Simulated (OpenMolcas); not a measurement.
# C5H8 (Bicyclo[2.1.0]pentane): a chain of runs

Wanted: the energy (singlet C5H8, HF/ANO-R0), then the energy (singlet C5H8, CASSCF(10,10)/ANO-R1), then a single-point energy (singlet C5H8, CASPT2(10,10)/ANO-R1), then a single-point energy (triplet C5H8, CASPT2(10,10)/ANO-R1) of C5H8. 

The calculation is run with OpenMolcas 26.06.

### 1 The structure to begin with

The species is C5H8 (13 atoms), meant as a singlet with charge 0. As SMILES, `C1CC2CC12`. Geometry: relaxed at GFN2-xTB.

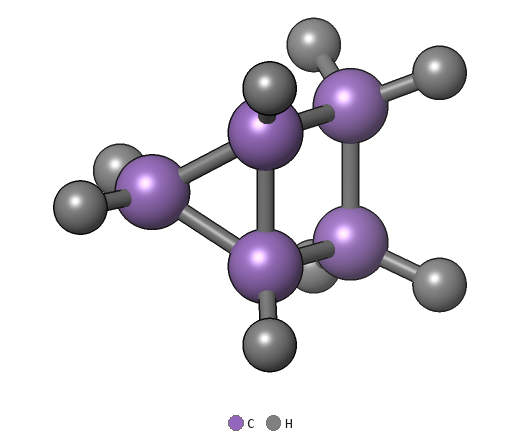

Viewed from a chosen angle; carbon purple, hydrogen grey.

### 2 The energy at HF/ANO-R0 (sfX2C) (run 1)

Input file step1.inp:

```
>>> EXPORT MOLCAS_PRINT=2

&GATEWAY
 Coord
 13
 bohr
 C     -1.50480781     1.32071069    -1.20626888
 C     -1.72567900    -1.49845833    -0.49053511
 C      0.34920249    -1.12746730     1.46994236
 C      2.67796869    -0.16196843     0.18816003
 C      0.56474465     1.62465424     0.77131062
 H     -0.92810119     1.71655162    -3.14405074
 H     -3.20559912     2.39324365    -0.78019233
 H     -3.54820646    -1.97846766     0.32981390
 H     -1.28603422    -2.84528504    -1.98596988
 H      0.39276068    -2.02440691     3.29806342
 H      4.35262508     0.00018897     1.34380314
 H      3.05442103    -0.68323048    -1.75005647
 H      0.80670519     3.26395386     1.95597992
 Basis=ANO-R0
 Group=NoSym

&SEWARD

&SCF
 PrOrbitals=0
```

Run with:

```bash
export MOLCAS_MEM=1860
pymolcas step1.inp > step1.log
```

Standard output (excerpt; [...] marks lines left out):

```text
--- Start Module: gateway ---
[...]
--- Stop Module: gateway /rc=_RC_ALL_IS_WELL_ ---
--- Start Module: seward ---
[...]
      Basis functions           33
--- Stop Module: seward /rc=_RC_ALL_IS_WELL_ ---
[...]
--- Start Module: scf ---
[...]
       Convergence after   9 Iterations
[...]
::    Total SCF energy                               -193.2125958814
[...]
      Total spin, S                                     0.0000000000
[...]
      Total electronic charge=   38.000000
      Total            charge=   -0.000000
[...]
      Dipole Moment (debye):
      Origin of the operator (angstrom)=    0.0309    0.0135    0.0626
                   X= -1.0963E-01               Y=  1.9487E-01               Z=  7.3404E-01           Total=  7.6734E-01
      Quadrupole Moment (debye*angstrom):
[...]
--- Stop Module: scf /rc=_RC_ALL_IS_WELL_ ---
[...]
```

Run time: 3.3 s. Hardware: 1 thread of Arm Neoverse V1, shared host; peak memory 0.41 GiB.

### 3 A single-point energy at CASSCF(10,10)/ANO-R1 (sfX2C, RICD fitting) (run 2)

Input file step2.input:

```
* C5H8 CASSCF
&GATEWAY
Coord
13
bohr
C     -1.50480781     1.32071069    -1.20626888
C     -1.72567900    -1.49845833    -0.49053511
C      0.34920249    -1.12746730     1.46994236
C      2.67796869    -0.16196843     0.18816003
C      0.56474465     1.62465424     0.77131062
H     -0.92810119     1.71655162    -3.14405074
H     -3.20559912     2.39324365    -0.78019233
H     -3.54820646    -1.97846766     0.32981390
H     -1.28603422    -2.84528504    -1.98596988
H      0.39276068    -2.02440691     3.29806342
H      4.35262508     0.00018897     1.34380314
H      3.05442103    -0.68323048    -1.75005647
H      0.80670519     3.26395386     1.95597992
Basis = ANO-R0
Group = NoSym
&SEWARD
&RASSCF
FileOrb = $CurrDir/step1.ScfOrb
Spin = 1
Nactel = 10 0 0
Inactive = 14
Ras2 = 10
OrbListing = Nothing
>>> COPY $Project.RunFile RUNFIL1
>>> COPY $Project.RasOrb INPORB
&GATEWAY
Coord
13
bohr
C     -1.50480781     1.32071069    -1.20626888
C     -1.72567900    -1.49845833    -0.49053511
C      0.34920249    -1.12746730     1.46994236
C      2.67796869    -0.16196843     0.18816003
C      0.56474465     1.62465424     0.77131062
H     -0.92810119     1.71655162    -3.14405074
H     -3.20559912     2.39324365    -0.78019233
H     -3.54820646    -1.97846766     0.32981390
H     -1.28603422    -2.84528504    -1.98596988
H      0.39276068    -2.02440691     3.29806342
H      4.35262508     0.00018897     1.34380314
H      3.05442103    -0.68323048    -1.75005647
H      0.80670519     3.26395386     1.95597992
Basis = ANO-R1
Group = NoSym
RICD
&SEWARD
>>> COPY $Project.RunFile RUNFIL2
&EXPBAS
&RASSCF
FileOrb = $Project.ExpOrb
Spin = 1
Nactel = 10 0 0
Inactive = 14
Ras2 = 10
OrbListing = Nothing
OrbAppear = Compact
```

Run with:

```bash
export MOLCAS_MEM=1860
pymolcas step2.input > step2.log
```

Standard output (excerpt; [...] marks lines left out):

```text
--- Start Module: gateway ---
[...]
--- Stop Module: gateway /rc=_RC_ALL_IS_WELL_ ---
[...]
      Basis functions           33
[...]
      Number of active orbitals                 10
[...]
      Spin quantum number                      0.0
[...]
      Active orbitals                           10
[...]
      Number of CSFs                         19404
[...]
      Number of root(s) required                 1
[...]
      Convergence after 44 iterations
[...]
      printout of CI-coefficients larger than  0.05 for root  1
      energy=    -193.297349
      conf/sym  1111111111     Coeff  Weight
             1  2222200000  -0.97115 0.94314
            41  2222000002   0.10036 0.01007
            54  222ud00u0d  -0.05104 0.00261
           164  2202202000   0.05101 0.00260
           207  2022220000   0.05198 0.00270
      Natural orbitals and occupation numbers for root  1
      sym 1:   1.981207   1.981357   1.982768   1.976447   1.961713   0.017978   0.018170   0.022587   0.018521   0.039252
      ************************************************************************************************************************
      *                                                    Final results                                                     *
[...]
::    RASSCF root number  1 Total energy:   -193.29734892
[...]
      Basis functions          110
[...]
--- Start Module: expbas ---
[...]
--- Stop Module: expbas /rc=_RC_ALL_IS_WELL_ ---
--- Start Module: rasscf ---
[...]
      Convergence after 16 iterations
[...]
      Natural orbitals and occupation numbers for root  1
      sym 1:   1.982257   1.982464   1.983470   1.980121   1.970393   0.017401   0.017232   0.020740   0.016172   0.029749
      ************************************************************************************************************************
      *                                                    Final results                                                     *
[...]
::    RASSCF root number  1 Total energy:   -194.14695257
[...]
      Total electronic charge=   38.000000
      Total            charge=   -0.000000
[...]
      Dipole Moment (debye):
      Origin of the operator (angstrom)=    0.0309    0.0135    0.0626
                   X= -9.5046E-02               Y=  5.7270E-02               Z=  2.1144E-01           Total=  2.3879E-01
      Quadrupole Moment (debye*angstrom):
[...]
--- Stop Module: rasscf /rc=_RC_ALL_IS_WELL_ ---
[...]
```

Run time: 27 s. Hardware: 1 thread of Arm Neoverse V1, shared host; peak memory 0.41 GiB.

Run 3 isn't shown in full; the table further down has it.

### 4 The triplet: a single-point energy at CASPT2(10,10)/ANO-R1 (sfX2C, RICD fitting, ipea shift 0.25 Eh, pt2 variant SS) (run 4)

Input file step4.input:

```
* C5H8 CASPT2

&GATEWAY
  Coord
  13
  angstrom
  C       -0.796310       0.698890      -0.638330
  C       -0.913190      -0.792950      -0.259580
  C        0.184790      -0.596630       0.777860
  C        1.417120      -0.085710       0.099570
  C        0.298850       0.859730       0.408160
  H       -0.491130       0.908360      -1.663760
  H       -1.696330       1.266450      -0.412860
  H       -1.877630      -1.046960       0.174530
  H       -0.680540      -1.505660      -1.050930
  H        0.207840      -1.071270       1.745260
  H        2.303310       0.000100       0.711110
  H        1.616330      -0.361550      -0.926090
  H        0.426890       1.727210       1.035060
  Basis
  ANO-R1
  Group
  NoSym
  RICD

&SEWARD

&RASSCF
  FileOrb
  $CurrDir/step2.RasOrb
  Spin
  3
  Nactel
  10 0 0
  Inactive
  14
  Ras2
  10
  OrbListing
  Nothing
  OrbAppear
  Compact

&CASPT2
  Imaginary
  0.2
```

Run with:

```bash
export MOLCAS_MEM=1860
pymolcas step4.input > step4.log
```

Standard output (excerpt; [...] marks lines left out):

```text
--- Start Module: gateway ---
[...]
--- Stop Module: gateway /rc=_RC_ALL_IS_WELL_ ---
[...]
      Basis functions          110
[...]
--- Start Module: rasscf ---
[...]
      Number of active orbitals                 10
[...]
      Spin quantum number                      1.0
[...]
      Active orbitals                           10
[...]
      Number of CSFs                         29700
[...]
      Number of root(s) required                 1
[...]
      Convergence after 54 iterations
[...]
      printout of CI-coefficients larger than  0.05 for root  1
      energy=    -193.847442
      conf/sym  1111111111     Coeff  Weight
             5  2222u0000u  -0.98092 0.96220
           658  2220u0020u  -0.08750 0.00766
          1000  2022u2000u  -0.05264 0.00277
      Natural orbitals and occupation numbers for root  1
      sym 1:   1.983457   1.983369   1.985238   1.976133   1.001065   0.016523   0.013784   0.023872   0.017271   0.999288
      ************************************************************************************************************************
      *                                                    Final results                                                     *
[...]
::    RASSCF root number  1 Total energy:   -193.84744198
[...]
      Total electronic charge=   38.000000
      Total            charge=   -0.000000
[...]
      Dipole Moment (debye):
      Origin of the operator (angstrom)=    0.0309    0.0135    0.0626
                   X= -4.3593E-01               Y= -1.7678E+00               Z= -5.3734E+00           Total=  5.6735E+00
      Quadrupole Moment (debye*angstrom):
[...]
--- Stop Module: rasscf /rc=_RC_ALL_IS_WELL_ ---
[...]
--- Start Module: caspt2 ---
[...]
      E2 (Variational):          -0.6346152119
      Total energy:            -194.4820571948
[...]
      Reference weight:           0.81737
[...]
::    CASPT2 Root  1     Total energy:   -194.48205719
[...]
--- Stop Module: caspt2 /rc=_RC_ALL_IS_WELL_ ---
[...]
```

Wall time 55 s (1 thread of Arm Neoverse V1, shared host); peak memory 0.093 GiB.

### 5 All runs side by side

| run | level | integral approximation | active rule | partner | energy (Eh) | dipole moment (D) of the reference | wall time |
| --- | --- | --- | --- | --- | --- | --- | --- |
| 1 | HF/ANO-R0 (sfX2C) | none | – | base | -193.212596 | 0.77 | 3.3 s |
| 2 | CASSCF(10,10)/ANO-R1 (sfX2C, RICD fitting) | RICD | frontier window | base | -194.146953 | 0.24 | 27 s |
| 3 | CASPT2(10,10)/ANO-R1 (sfX2C, RICD fitting, ipea shift 0.25 Eh, pt2 variant SS) | RICD | frontier window | base | -194.766002 | 0.24 | 23 s |
| 4 | CASPT2(10,10)/ANO-R1 (sfX2C, RICD fitting, ipea shift 0.25 Eh, pt2 variant SS) | RICD | frontier window | triplet | – | – | 55 s |

### 6 Outcome

```
                                                   quantity          value
                  run 3, CASPT2(10,10)/ANO-R1: total energy  -194.76600 Eh
run 3, CASPT2(10,10)/ANO-R1: dipole moment (CASSCF density)         0.24 D
```

In run 1 the basis is minimal, so the values are rough. All runs together took 1.8 min, the longest 55 s. 1 of the 4 runs ended normally but are set aside, since settings or state are in doubt.
